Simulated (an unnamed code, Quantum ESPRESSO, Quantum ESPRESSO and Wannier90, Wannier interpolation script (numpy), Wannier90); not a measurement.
# 1T CrTe2 monolayer: intrinsic Hall effects

How large a transverse current does the Berry curvature of 1T CrTe2 monolayer drive, and how does it follow the filling?

Main program and level: Quantum ESPRESSO and Wannier90; PBE, plane waves, spinors with spin–orbit coupling; Wannier interpolation.

## 1. Starting point

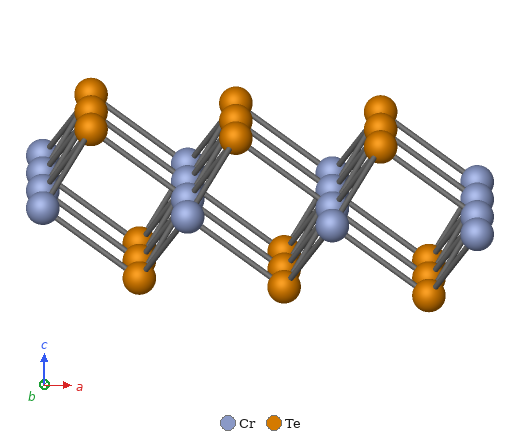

The cell as given, nearly edge on (chromium light blue, tellurium orange). 3×3×1 cells are drawn. Some periodic images of atoms are drawn too.

The cell holds 3 atoms: 1 Cr and 2 Te. Its edges and angles: a = 3.800 Å, b = 3.800 Å, c = 16.200 Å, α = 90.0°, β = 90.0°, γ = 120.0°. own sheet built from covalent radii, 13 A of vacuum; start for a relaxation. Vacuum lies along c.

 

## 2. Coarse relaxation

The built sheet is only a guess, so atoms and in-plane cell are relaxed first, cheaply: no spin–orbit coupling and a coarse mesh. The height of the cell is held.

Input file input.yaml:

```yaml
crystal:
  lattice:
    - [3.80044, 0.0, 0.0]
    - [-1.90022, 3.291278, 0.0]
    - [0.0, 0.0, 16.2]
  atoms:
    - { symbol: Cr, position: [0.0, 0.0, 0.5], spin: 3.0 }
    - { symbol: Te, position: [0.33333333, 0.66666667, 0.59866131] }
    - { symbol: Te, position: [0.66666667, 0.33333333, 0.40133869] }
magnetization:
  spin_polarized: true
kpoints:
  mp_grid: { grid: [5, 5, 1] }
scf:
  occupations: { method: fermi_dirac, width: 0.05 }
  max_iter: 100
hamiltonian:
  xc: pbe
relax:
  adjacent_minimum: "off"
  f_tol: 0.05
  max_steps: 40
  cell: { fix: [c, alpha, beta] }
```

Command:

```sh
> dft run input.yaml --threads 4 --pin off --max-ram 10240MiB --backend cpu --events-out ev --progress --plain --runs-dir out
```

Numbers of over 12 decimals in the logs are rounded to 6 here.

Log:

```text
Engine: dft, aarch64-unknown-linux-gnu
Pseudopotentials: kind: paw
Pseudopotential: Cr, paw, valence charge 14, recommended cutoff 420 eV (normal), Cr.paw
Pseudopotential: Te, paw, valence charge 16, recommended cutoff 420 eV (normal), Te.paw
Functional definition: PBE
  parameter kappa = 0.804
  parameter beta = 0.066725
[...]
F+E_penalty+E_count = -17338.12863885 eV   max|allowed force component| = 4.591e-5 eV/Å   (the final SCF, on the basis selected at the relaxed cell)
  cell:  # Å, volume = 193.7532 Å³
    - [3.716221, 0.0, 0]
    - [-1.858111, 3.218342, 0]
    - [0, 0, 16.2]
  atoms:
    - { symbol: Cr, position: [0, 0, 0.5] }
    - { symbol: Te, position: [0.333333, 0.666667, 0.601965] }
    - { symbol: Te, position: [0.666667, 0.333333, 0.398035] }
[key lines of the parts left out:]
SCF converged after 8 iterations
Magnetization: 2.6023 μB (24.3012 up, 21.6988 down)
Free energy (F): -17338.128639 eV
Fermi energy:    1.031823 eV
P = ⅓ Tr σ = -0.0020 GPa (-0.020 kbar)
```

Run time: 6.5 s. Hardware: 4 threads of Arm Neoverse V1, shared host; peak memory 0.53 GiB; 23 s of CPU time.

Step by step:

```csv
step,energy less that of the first step (eV),largest force component (eV/Å),pressure (GPa),volume (Å³)
1,0.0000,0.0559,-0.38,202.63
2,-0.0209,0.0915,-0.20,194.00
3,-0.0219,0.0419,0.10,193.39
4,-0.0222,0.0001,0.00,193.75
5*,-0.0215,0.0000,0.00,193.75
```

Relaxation steps marked * repeat the geometry before them on a plane-wave basis chosen anew for their cell, so energy and pressure can jump there.

The run keeps the 12 symmetry operations that it works with, so distortions that break them were not tested.

```csv
cell as run,before,after,change
a (Å),3.800,3.716,-2.2 %
b (Å),3.800,3.716,-2.2 %
```

The atoms that moved most (Å, along periodic axes as changes of fractional coordinates times the final cell, across vacuum about the mean position):

```csv
atom,dx,dy,dz,length
Te3,0.000,0.000,-0.054,0.054
Te2,0.000,0.000,0.054,0.054
```

The relaxed structure:

```
Cr Te
1.0
     3.71622    0.00000    0.00000
    -1.85811    3.21834    0.00000
     0.00000    0.00000   16.20000
Cr Te
1 2
Cartesian
  0.0000 0.0000 8.1000
  0.0000 2.1456 9.7518
  1.8581 1.0728 6.4482
```

## 3. Relaxation

A finer mesh and a tighter force limit finish the relaxation; a new start also renews the basis for the changed cell.

input.yaml, the sections that differ from step 2:

```yaml
crystal:
  lattice:
    - [3.7162214472, 0.0, 0.0]
    - [-1.8581107236, 3.2183421794, 0.0]
    - [0.0, 0.0, 16.2]
  atoms:
    - { symbol: Cr, position: [0.0, 0.0, 0.5], spin: 3.0 }
    - { symbol: Te, position: [0.3333333333, 0.6666666667, 0.6019652137] }
    - { symbol: Te, position: [0.6666666667, 0.3333333333, 0.3980347863] }
kpoints:
  mp_grid: { grid: [7, 7, 1] }
relax:
  adjacent_minimum: "off"
  f_tol: 0.01
  max_steps: 60
  cell: { fix: [c, alpha, beta] }
# magnetization, scf, hamiltonian: as in step 2
```

Log:

```text
[...]
Crystal: 3 atoms, lattice volume = 193.753 Å³
Basis set: ecut = 420 eV, 3799 PW (Γ), exchange–correlation on 50×50×240 points (8 copies of the dense FFT grid, shifted against one another)
Bands: 30, of which v1, the nominal top of the filled ones, is band 23 counted from 1 (22 counted from 0)
Symmetry: 12 space group operations
[...]
P = ⅓ Tr σ = -0.0040 GPa (-0.040 kbar)
--- Relaxed structure (3 steps of the walk, 2 accepted, 1 SCFs on fresh bases) ---
[...]
cell:  # Å, volume = 193.3274 Å³
    - [3.712136, 0.0, 0]
    - [-1.856068, 3.214804, 0]
    - [0, 0, 16.2]
  atoms:
    - { symbol: Cr, position: [0, 0.0, 0.500000] }
    - { symbol: Te, position: [0.333333, 0.666667, 0.601559] }
    - { symbol: Te, position: [0.666667, 0.333333, 0.398441] }
[key lines of the parts left out:]
SCF converged after 6 iterations
Magnetization: 2.3299 μB (24.1649 up, 21.8351 down)
Free energy (F): -17338.143248 eV
Fermi energy:    0.958586 eV
```

The job ended after 7.3 s (4 threads; peak memory 0.55 GiB).

The steps of the relaxation:

```csv
step,energy less that of the first step (eV),largest force component (eV/Å),pressure (GPa),volume (Å³)
1,0.0000,0.0633,-0.15,193.75
2,0.0002,0.0811,0.14,193.48
3,-0.0006,0.0007,0.00,193.33
4*,-0.0006,0.0007,0.00,193.33
```

Relaxation steps marked * repeat the geometry before them on a plane-wave basis chosen anew for their cell, so energy and pressure can jump there. Relaxation step 2 was tried and not accepted.

The run keeps the 12 symmetry operations that it works with, so distortions that break them were not tested.

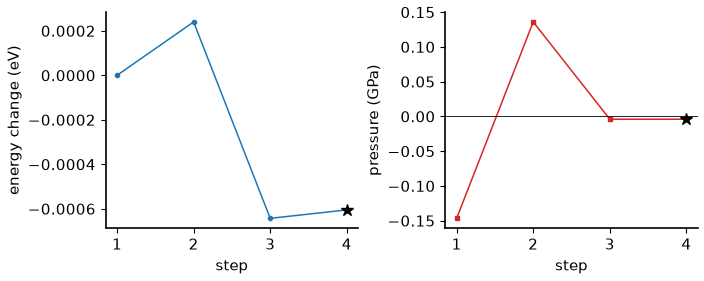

Energy and pressure along the relaxation. Stars mark steps on a basis chosen anew.

```csv
cell as run,before,after,change
a (Å),3.716,3.712,-0.1 %
b (Å),3.716,3.712,-0.1 %
```

Final coordinates:

```xyz
3
Lattice="3.7121 0.0000 0.0000 -1.8561 3.2148 0.0000 0.0000 0.0000 16.2000" Properties=species:S:1:pos:R:3
Cr    0.0000    0.0000    8.1000
Te    0.0000    2.1432    9.7453
Te    1.8561    1.0716    6.4547
```

The net moment goes from 2.60 to 2.33 μB between the two meshes, so the state isn't converged in the mesh.

The relaxations use PAW potentials, the runs below norm-conserving ones.

## 4. SCF on spinors

Without spin–orbit coupling the anomalous Hall conductivity of a collinear magnet vanishes, so the run uses two-component states. It also sets the energy scale for the windows of the Wannier step. With the coupling on, the direction of the moments lowers the symmetry and decides which components may be finite.

Starting order: parallel moments, majority spin along (0.00, 0.00, 1.00).

Input file scf.in:

```
&control
  calculation = 'scf', prefix = 'w', outdir = './tmp', pseudo_dir = './pseudo'
/
&system
  ibrav = 0, nat = 3, ntyp = 2
  ecutwfc = 80
  occupations = 'smearing', smearing = 'fd', degauss = 0.003675
  nbnd = 59
  noncolin = .true., lspinorb = .true.
  starting_magnetization(1) = 0.321, angle1(1) = 0.0000, angle2(1) = 0.0000
/
&electrons
  conv_thr = 1e-09, mixing_beta = 0.7, mixing_mode = 'plain', electron_maxstep = 100
/
CELL_PARAMETERS angstrom
 3.71213624 0.00000000 -0.00000000
 -1.85606812 3.21480429 -0.00000000
 -0.00000000 -0.00000000 16.20000000
ATOMIC_SPECIES
 Cr 1.0 Cr.upf
 Te 1.0 Te.upf
ATOMIC_POSITIONS crystal
 Cr 0.00000000 0.00000000 0.50000000
 Te 0.33333333 0.66666667 0.60155876
 Te 0.66666667 0.33333333 0.39844124
K_POINTS automatic
 9 9 1 0 0 0
```

Command:

```sh
> OMP_NUM_THREADS=1 mpirun -n 4 pw.x -nk 4 -in scf.in > scf.out
```

Log:

```text
[excerpt: banner, timings and solver notes left out]
Program PWSCF v.7.5 starts
     bravais-lattice index     =            0
     lattice parameter (alat)  =       7.0149  a.u.
     unit-cell volume          =    1304.6381 (a.u.)^3
     number of atoms/cell      =            3
     number of atomic types    =            2
     number of electrons       =        46.00
     number of Kohn-Sham states=           59
     kinetic-energy cutoff     =      80.0000  Ry
     charge density cutoff     =     320.0000  Ry
     scf convergence threshold =      1.0E-09
     mixing beta               =       0.7000
     number of iterations used =            8  plain     mixing
     Exchange-correlation= PBE
                           (   1   4   3   4   0   0   0)
     Noncollinear calculation with spin-orbit
     celldm(1)=   7.014921  celldm(2)=   0.000000  celldm(3)=   0.000000
     celldm(4)=   0.000000  celldm(5)=   0.000000  celldm(6)=   0.000000
     crystal axes: (cart. coord. in units of alat)
               a(1) = (   1.000000   0.000000  -0.000000 )
               a(2) = (  -0.500000   0.866025  -0.000000 )
               a(3) = (  -0.000000  -0.000000   4.364064 )
     reciprocal axes: (cart. coord. in units 2 pi/alat)
               b(1) = (  1.000000  0.577350  0.000000 )
               b(2) = (  0.000000  1.154701  0.000000 )
               b(3) = (  0.000000  0.000000  0.229144 )
     PseudoPot. # 1 for Cr read from file:
     ./pseudo/Cr.upf
     Pseudo is Norm-conserving + core correction, Zval = 14.0
     Generated using ONCVPSP code by D. R. Hamann
     PseudoPot. # 2 for Te read from file:
     ./pseudo/Te.upf
     Pseudo is Norm-conserving + core correction, Zval = 16.0
     Generated using ONCVPSP code by D. R. Hamann
     atomic species   valence    mass     pseudopotential
     Cr               14.00     1.00000     Cr( 1.00)
     Te               16.00     1.00000     Te( 1.00)
     12 Sym. Ops., with inversion, found
   Cartesian axes
     site n.     atom                  positions (alat units)
         1        Cr     tau(   1) = (   0.0000000   0.0000000   2.1820320  )
         2        Te     tau(   2) = (  -0.0000000   0.5773503   2.6252409  )
         3        Te     tau(   3) = (   0.5000000   0.2886751   1.7388231  )
     number of k points=    12  Fermi-Dirac smearing, width (Ry)=  0.0037
                       cart. coord. in units 2pi/alat
        k(    1) = (   0.0000000   0.0000000   0.0000000), wk =   0.0123457
[... cut ...]
     3.1327   3.2243   3.3814   3.4386   3.9230   4.5143   6.6606   6.7935
     6.9650   7.1000   7.5870
          k = 0.2222 0.5132 0.0000 ( 15808 PWs)   bands (ev):
   -71.2562 -68.2673 -43.0946 -42.7518 -42.3451 -39.9041 -39.6006 -39.3050
   -36.0740 -36.0729 -36.0491 -36.0484 -36.0060 -36.0049 -35.9993 -35.9988
   -34.6282 -34.6273 -34.5880 -34.5874 -34.5709 -34.5699 -34.5512 -34.5506
   -34.5344 -34.5342 -34.5266 -34.5263  -9.1708  -9.0385  -9.0018  -8.8654
    -3.3397  -3.1045  -2.7247  -2.6149  -1.9221  -1.6097  -1.3519  -1.1127
    -0.9287  -0.6536  -0.5342  -0.2157   0.4081   0.6125   0.8648   2.3671
     3.0709   3.1456   3.5095   3.5980   3.8753   4.3917   6.1393   6.6083
     7.0141   7.2764   7.8425
          k = 0.3333 0.5774 0.0000 ( 15786 PWs)   bands (ev):
   -71.2562 -68.2672 -43.0950 -42.7518 -42.3455 -39.9046 -39.6007 -39.3055
   -36.0737 -36.0728 -36.0487 -36.0483 -36.0056 -36.0052 -35.9991 -35.9989
   -34.6277 -34.6270 -34.5874 -34.5872 -34.5705 -34.5705 -34.5510 -34.5509
   -34.5341 -34.5341 -34.5264 -34.5262  -8.9799  -8.9763  -8.8414  -8.8377
    -3.0572  -2.8022  -2.7899  -2.5981  -2.4836  -2.2289  -1.5523  -1.5401
    -0.8496  -0.7971  -0.3936  -0.3272   0.2944   0.7324   0.7989   2.6148
     2.6822   3.3777   3.5478   3.6121   3.9394   3.9665   6.0030   6.5107
     7.5268   7.5282   7.8645
     the Fermi energy is     1.1243 ev
!    total energy              =    -597.26991828 Ry
     estimated scf accuracy    <          2.1E-10 Ry
     smearing contrib. (-TS)   =      -0.00110061 Ry
     internal energy E=F+TS    =    -597.26881766 Ry
     The total energy is F=E-TS. E is the sum of the following terms:
     one-electron contribution =   -1766.15644119 Ry
     hartree contribution      =     884.74340865 Ry
     xc contribution           =    -124.93562770 Ry
     ewald contribution        =     409.07984258 Ry
     total magnetization       =    -0.00    -0.00     2.56 Bohr mag/cell
     absolute magnetization    =     3.52 Bohr mag/cell
     convergence has been achieved in  12 iterations
     XML data file, charge density, pseudopotentials, collected wavefunctions
     Called by init_run:
     Called by electrons:
     Called by c_bands:
     Called by *egterg:
     Called by h_psi:
     General routines
     Parallel routines
=------------------------------------------------------------------------------=
   JOB DONE.
=------------------------------------------------------------------------------=
=------------------------------------------------------------------------------=
   JOB DONE.
=------------------------------------------------------------------------------=
```

Read from the output:

```
Fermi energy           : 1.124 eV
magnetization          : 0, 0, 2.56 μB
absolute magnetization : 3.52 μB
```

Spin moment in the sphere by atom:

```csv
atom,x (μB),y (μB),z (μB),size
Cr1,0.00,0.00,2.79,2.79
Te2,0.00,0.00,-0.14,0.14
Te3,0.00,0.00,-0.14,0.14
```

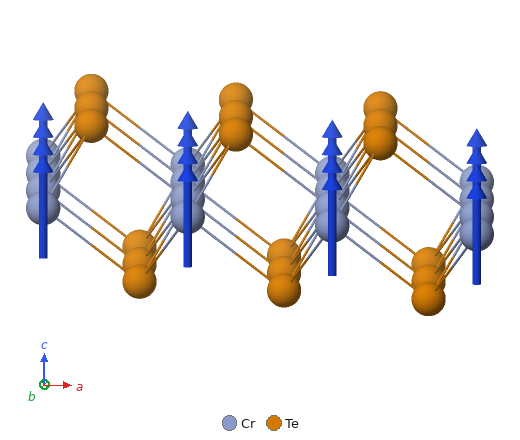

Spin moment in the sphere as arrows, the longest 2.79 μB. 3×3×1 cells are drawn. Some periodic images of atoms are drawn too.

The run ends ferromagnetic, in the typed pattern.

## 5. States along a path

A path that lies mostly off the mesh serves as the test of the interpolation.

Input file bands.in:

```
&control
  calculation = 'bands', prefix = 'w', outdir = './tmp', pseudo_dir = './pseudo', verbosity = 'low'
/
&system
  ibrav = 0, nat = 3, ntyp = 2
  ecutwfc = 80
  occupations = 'smearing', smearing = 'fd', degauss = 0.003675
  nbnd = 59
  noncolin = .true., lspinorb = .true.
  starting_magnetization(1) = 0.321, angle1(1) = 0.0000, angle2(1) = 0.0000
/
&electrons
  conv_thr = 1e-09, mixing_beta = 0.7, mixing_mode = 'plain', electron_maxstep = 100, diago_full_acc = .true.
/
CELL_PARAMETERS angstrom
 3.71213624 0.00000000 -0.00000000
 -1.85606812 3.21480429 -0.00000000
 -0.00000000 -0.00000000 16.20000000
ATOMIC_SPECIES
 Cr 1.0 Cr.upf
 Te 1.0 Te.upf
ATOMIC_POSITIONS crystal
 Cr 0.00000000 0.00000000 0.50000000
 Te 0.33333333 0.66666667 0.60155876
 Te 0.66666667 0.33333333 0.39844124
K_POINTS crystal_b
4
 0.00000000 0.00000000 0.00000000 10
 0.50000000 -0.00000000 -0.00000000 10
 0.33333333 0.33333333 -0.00000000 10
 0.00000000 0.00000000 0.00000000 10
```

Command:

```sh
> OMP_NUM_THREADS=1 mpirun -n 4 pw.x -nk 4 -in bands.in > bands.out
```

Log:

```text
[excerpt: banner, timings and solver notes left out]
[banner, memory and clock lines left out]
     bravais-lattice index     =            0
     lattice parameter (alat)  =       7.0149  a.u.
     unit-cell volume          =    1304.6381 (a.u.)^3
     number of atoms/cell      =            3
     number of atomic types    =            2
     number of electrons       =        46.00
     number of Kohn-Sham states=           59
     kinetic-energy cutoff     =      80.0000  Ry
     charge density cutoff     =     320.0000  Ry
     Exchange-correlation= PBE
[...]
-36.0787 -36.0758 -36.0537 -36.0514 -36.0087 -36.0051 -36.0018 -35.9988
   -34.6348 -34.6328 -34.5944 -34.5930 -34.5722 -34.5677 -34.5521 -34.5481
   -34.5389 -34.5361 -34.5313 -34.5284 -11.0010 -10.9432 -10.0289  -9.8761
    -3.1938  -2.9016  -1.0519  -0.9283  -0.0740  -0.0688  -0.0255  -0.0028
     0.0241   0.2635   0.3052   2.1399   2.3003   2.7686   2.7717   2.8353
     2.8980   2.9957   3.8713   4.4449   4.7686   5.1882   5.3815   5.4924
     6.0873   6.1138   6.9578
     XML data file, pseudopotentials, collected wavefunctions
```

## 6. States on the Wannier mesh

This interface needs every point of a uniform mesh, without symmetry, and many empty states for the outer window.

Input file nscf.in:

```
&control
  calculation = 'nscf', prefix = 'w', outdir = './tmp', pseudo_dir = './pseudo', verbosity = 'low'
/
&system
  ibrav = 0, nat = 3, ntyp = 2
  ecutwfc = 80
  occupations = 'smearing', smearing = 'fd', degauss = 0.003675
  nbnd = 122
  noncolin = .true., lspinorb = .true.
  starting_magnetization(1) = 0.321, angle1(1) = 0.0000, angle2(1) = 0.0000
  nosym = .true., noinv = .true.
/
&electrons
  conv_thr = 1e-09, mixing_beta = 0.7, mixing_mode = 'plain', electron_maxstep = 100, diago_full_acc = .true.
/
CELL_PARAMETERS angstrom
 3.71213624 0.00000000 -0.00000000
 -1.85606812 3.21480429 -0.00000000
 -0.00000000 -0.00000000 16.20000000
ATOMIC_SPECIES
 Cr 1.0 Cr.upf
 Te 1.0 Te.upf
ATOMIC_POSITIONS crystal
 Cr 0.00000000 0.00000000 0.50000000
 Te 0.33333333 0.66666667 0.60155876
 Te 0.66666667 0.33333333 0.39844124
K_POINTS crystal
16
 0.0000000000 0.0000000000 0.0000000000 0.06250000
 0.0000000000 0.2500000000 0.0000000000 0.06250000
 0.0000000000 0.5000000000 0.0000000000 0.06250000
 ... (the rest of the uniform mesh)
```

Command:

```sh
> OMP_NUM_THREADS=1 mpirun -n 4 pw.x -nk 4 -in nscf.in > nscf.out
```

Log:

```text
[excerpt: banner, timings and solver notes left out]
[banner, memory and clock lines left out]
     bravais-lattice index     =            0
     lattice parameter (alat)  =       7.0149  a.u.
     unit-cell volume          =    1304.6381 (a.u.)^3
     number of atoms/cell      =            3
     number of atomic types    =            2
     number of electrons       =        46.00
     number of Kohn-Sham states=          122
     kinetic-energy cutoff     =      80.0000  Ry
     charge density cutoff     =     320.0000  Ry
[...]
13.4032  13.4451  13.6897  13.8220  15.8000  15.8334  16.0949  16.2391
    16.4489  16.4896  16.6953  16.7481  17.1222  17.1531  17.2691  17.3071
    17.6937  17.7286  17.7424  17.8257  18.0714  18.1271  18.1739  18.3774
    19.6028  19.6547  19.8960  19.9357  20.0390  20.0722  20.2637  20.3637
    21.0663  21.0804
     the Fermi energy is     1.0982 ev
     (compare with:     1.1243 eV, computed in scf)
     XML data file, pseudopotentials, collected wavefunctions
```

## 7. Overlaps, projections and spin matrices

Overlaps between neighbouring points give spreads and the position operator; the spin matrices serve the spin current.

Input file pw2wan.in:

```
&inputpp
  outdir = './tmp', prefix = 'w', seedname = 'w'
  write_mmn = .true., write_amn = .true., write_spn = .true., spn_formatted = .true.
/
```

Command:

```sh
> OMP_NUM_THREADS=1 mpirun -n 4 pw2wannier90.x -in pw2wan.in > pw2wannier90.out
```

Log:

```text
[excerpt: banner, timings and solver notes left out]
[banner, memory and clock lines left out]
     Reading nscf_save data
     ./tmp/w.save/
     IMPORTANT: XC functional enforced from input :
     Exchange-correlation= PBE
                           (   1   4   3   4   0   0   0)
     Any further DFT definition will be discarded
     Please, verify this is what you really want
     Reading collected, re-writing distributed wavefunctions
      Spin CASE ( non-collinear )
  Wannier mode is: standalone
  -----------------
  *** Reading nnkp
  -----------------
[...]
0.000000    0.000000    2.182032  2  1  1    1.000000
[... cut ...]
  *** Compute  A projections
  Number of local k points =       16
  AMN calculated
  ---------------
  *** Compute  M
  ---------------
  Number of local k points =       16
  MMN calculated
  ------------------
  *** Compute  Spin
  ------------------
  Number of local k points =       16
  SPIN calculated
  *** Orbital terms are not computed
  *** SHC terms are not computed
  ----------------
  *** Write bands
  ----------------
  *** Plot info is not printed
  *** Parity info is not printed
  ------------
  *** Stop pp
  ------------
     Internal routines:
     Internal routines:
```

(Part 1 of 3 ends here.)

[Logs and program files are shortened in this print: banners, set-up blocks, solver, clock and traceback lines can be left out without a mark of their own.]

[Logs are printed without paths, hosts, clocks, repeated set-up lines and the standing remarks that a program may print on its own settings, such as how far it seeks lower states.]

[Hosts, paths, dates, database ids (printed as entryN), source tags and the programs' standing remarks are cut or masked in the printed files.]

[Where a cell is said to come from a database of computed structures, the database is the Materials Project.]

[Lattice constants of own cells that a recipe calls measured were typed without a cited source.]
